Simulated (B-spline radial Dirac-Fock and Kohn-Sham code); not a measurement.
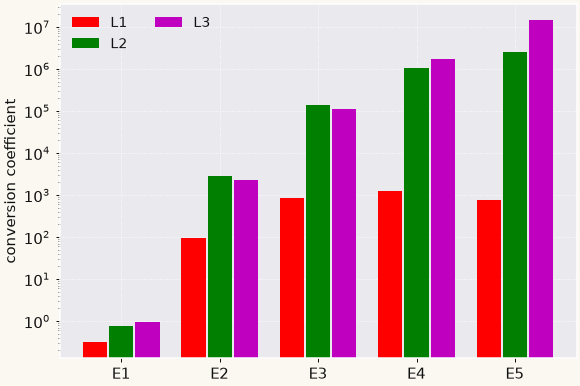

Internal conversion coefficients by shell for electric multipoles at a transition energy of 33.8 keV (K and L shells). The figure is for dubnium (Z = 105). The calculation used a Dirac–Hartree–Slater potential of the neutral atom, no hole, surface-current nucleus (a B-spline radial atomic code).

Q: How does the sum of the shells shown change with multipole order?

A: From 2.01 for E1 to 1.74 × 10⁷ for E5.

Q: Which of the shells shown converts most for E1?

A: L3, with α = 0.927 out of 2.01 for those shown.
